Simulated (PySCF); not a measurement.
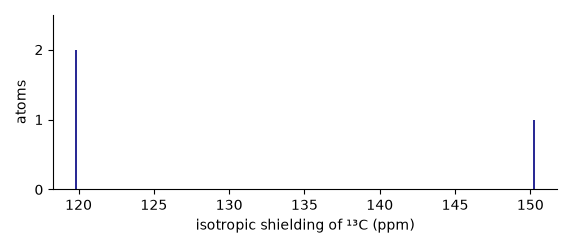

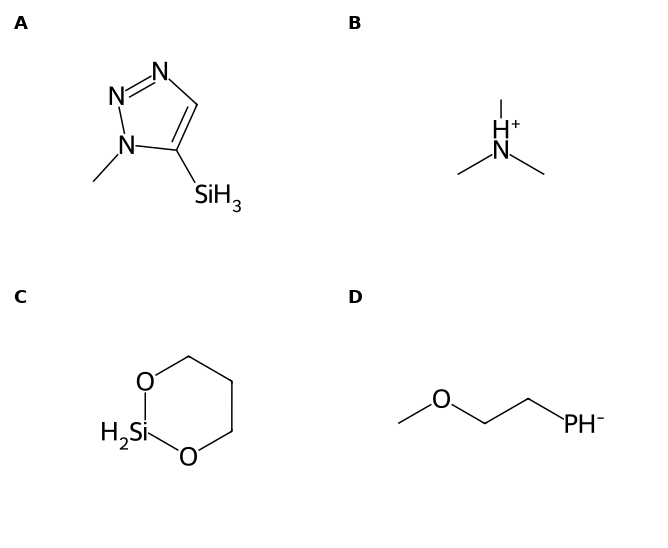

The sticks are computed shieldings of one of the molecules, for one fixed geometry (GFN2-xTB) with near-equal lines merged to their mean. Low shielding means a high chemical shift. Method: GIAO PBE0/pcSseg-1 NMR shielding, non-relativistic, gas phase (PySCF 2.14.0).

**Which molecule gives this pattern?**

C, `C1CO[SiH2]OC1`. Its 3 C atoms give lines at 119.8 (2 atoms), 150.2 ppm.

The geometry is semi-empirical. Around Si such bond lengths and angles can be off by a tenth of an ångström or more and by several degrees, and values that hang on the shape move with them.

Time and hardware: 4 timed runs behind this (PBE0/pcSseg-1 NMR shielding; inputs of 13 to 14 atoms) needed 8.3 to 22 s of wall time each, on one thread (processor not recorded).
